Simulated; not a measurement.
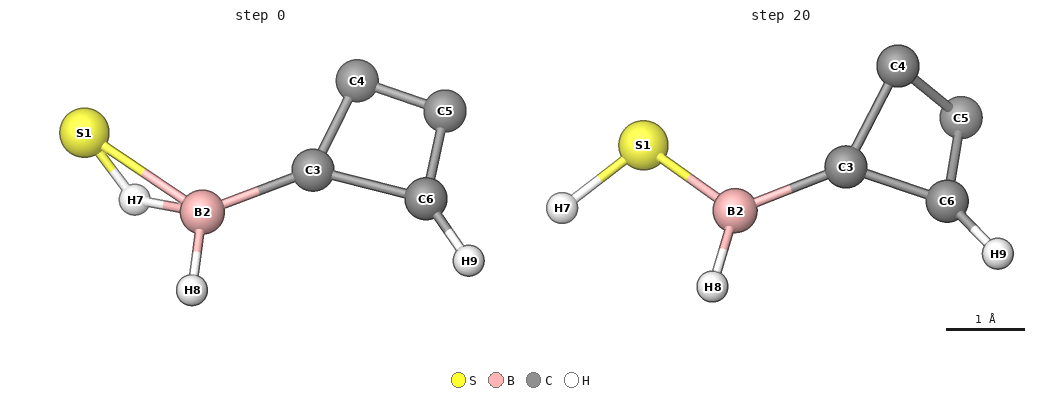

The structure of C$_{4}$H$_{3}$BS before (left) and after (right) a relaxation, at one scale.

Style: ball-and-stick. Shown at a tilt.

The run was meant to prepare an end point of a later path (hydrogen shift) calculation, from a guessed geometry; whether the relaxed structure still is that end point isn't judged here.

Level of theory: RKS B3LYP/def2-SVP. Set-up: no spin polarisation; force threshold 0.02 eV/Å; at most 50 steps.

> What changed between the two?

The largest move after the best rigid fit is that of H7, 1.21 Å. By element the largest moves are H 1.21 Å, C 0.77 Å, S 0.67 Å, B 0.17 Å. Near-neighbour distances that change, for instance: B2–H7 1.170 → 2.377 Å, S1–H7 1.096 → 1.354 Å, C4–C5 1.226 → 1.437 Å, S1–B2 1.942 → 1.782 Å. Bonds break: B2–H7 (1.17 → 2.38 Å). Bond angles that change, for instance: B2–S1–H7 32.2° → 97.6°, C4–C5–C6 100.7° → 80.9°, C3–C4–C5 93.1° → 82.1°. Among other motions, torsion angles change about S1–B2 by about 75°, C3–C6 by about 50°, C5–C6 by about 45°. The energy falls by 8.028 eV in 19 accepted moves (20 points after the start). The largest force component goes from 13 to 0.013 eV/Å. The line search rejected the trial step at point 12 of the run, counted from 0.

The B3LYP/def2-SVP relaxation behind this (9 atoms in its input) took 1.8 min of wall time on 2 threads of Arm Neoverse N1. Command: `dft run input.yaml --threads 2 --pin off --max-ram 3072MiB --backend cpu --events-out ev --progress --plain --runs-dir out`. The host was shared, and the program was a development build.
